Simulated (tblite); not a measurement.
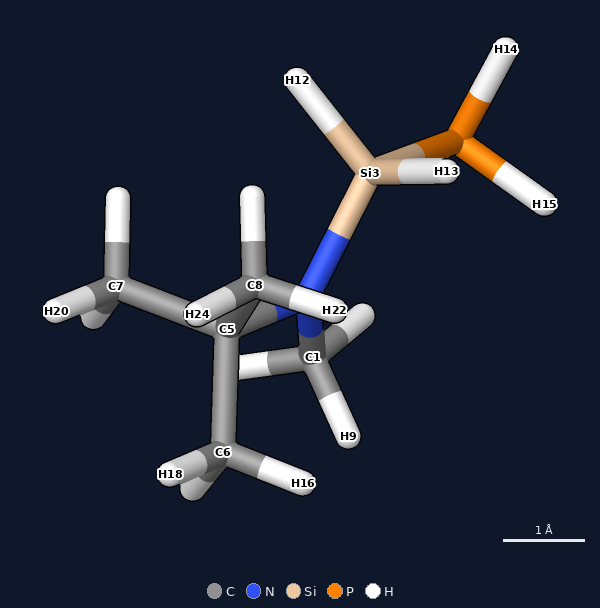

*The structure (stick view, seen at a tilt; atoms are numbered from 1 in the order of the input).*

## Frequency calculation of C5H16NPSi

C5H16NPSi, computed with GFN2-xTB harmonic vibrations, gas phase (tblite 0.8.0).

It belongs to a series of runs on one base structure; here: H on N replaced by tBu.

### Input
```
{"job": {"kind": "ir", "xc": "GFN2-xTB", "basis": "xTB"}, "charge": 0, "multiplicity": 1}
C      0.768617    -1.657616     0.139297
N      0.436310    -0.247794     0.156138
Si     1.618421     0.951671    -0.172577
P      3.585499    -0.073401    -0.493719
C     -0.993186     0.067344     0.130460
C     -1.777233    -0.873704     1.054544
C     -1.530692    -0.052240    -1.301669
C     -1.221898     1.495282     0.624196
H      0.551751    -2.124336     1.103306
H      1.834526    -1.775906    -0.057169
H      0.224608    -2.194204    -0.641918
H      1.400406     1.722438    -1.412792
H      1.717080     1.906518     0.944701
H      4.287365     1.111479    -0.547293
H      3.866752    -0.243340     0.846455
H     -1.350694    -0.859652     2.054481
H     -1.778437    -1.894420     0.683738
H     -2.809983    -0.539983     1.118816
H     -1.394050    -1.059958    -1.685432
H     -2.591564     0.182960    -1.328741
H     -1.000668     0.638859    -1.951616
H     -0.806838     1.620051     1.619588
H     -0.759060     2.218188    -0.038752
H     -2.288768     1.701527     0.663909
```

The first line tells a small driver script what to run in tblite; the rest is the geometry in Å.

Launched with:
```bash
OMP_NUM_THREADS=1 python <driver script> task.json out
```

### What the program printed
```
mode    cm-1     km/mol
  1      53.0      0.94
  2      68.3      1.10
  3     138.2      1.00
  4     160.5      6.23
  5     164.1      4.67
  6     186.9      0.72
  7     217.7      1.23
  8     235.6      3.43
  9     259.6      0.02
 10     293.6      0.32
 11     318.8      0.95
 12     345.2      1.23
 13     390.2      0.29
 14     432.8      3.62
 15     450.3      2.91
 16     455.8      9.94
 17     477.2     63.84
 18     509.3     34.39
 19     601.3     15.11
 20     654.2      4.38
 21     693.9    132.22
 22     705.3      8.98
 23     754.4    316.79
 24     806.8    208.50
 25     847.1     51.35
 26     944.7      9.30
 27     950.4      0.75
 28     956.4      0.42
 29     990.9     80.01
 30    1029.4      0.71
 31    1029.8      0.71
 32    1097.5      2.69
 33    1130.6     17.48
 34    1153.8     15.17
 35    1201.7     10.86
 36    1227.2     37.36
 37    1245.6    136.72
 38    1284.3     99.81
 39    1396.0     10.20
 40    1399.6      8.39
 41    1420.4      7.23
 42    1425.9      2.62
 43    1474.2      1.40
 44    1481.9      1.29
 45    1489.7      0.82
 46    1492.6      1.42
 47    1500.6      3.29
 48    1501.1      4.06
 49    1510.9      6.63
 50    1519.8      0.89
 51    2116.6    312.84
 52    2154.6    181.48
 53    2332.1    120.63
 54    2421.5    156.17
 55    2941.0     36.90
 56    2960.9     53.45
 57    2990.9     34.37
 58    3030.8      3.37
 59    3033.7      2.78
 60    3036.9     25.73
 61    3041.2     26.02
 62    3041.9     97.30
 63    3046.8      9.37
 64    3052.0     35.51
 65    3053.9     47.10
 66    3065.2     42.72
```

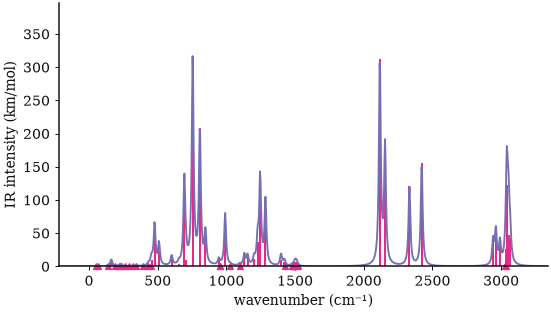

*Harmonic infrared spectrum, unscaled: sticks (degenerate modes added up, dark ones marked on the axis) with a Lorentzian envelope of 16 cm⁻¹ full width, scaled to the tallest stick.*

66 modes from 53 to 3065 cm⁻¹, none imaginary. The strongest line is at 754 cm⁻¹ (317 km/mol).

### Results in brief

| quantity | value |
| --- | --- |
| outcome | converged |
| total energy | −709.2947 eV |
| zero-point energy | 124.9370 kcal/mol |
| hardware | 1 CPU thread, shared host |
| wall time | 1.1 s |
| peak memory | 0.18 GiB |

Hardware used: one thread of Arm Neoverse V2. The machine was shared with other jobs.
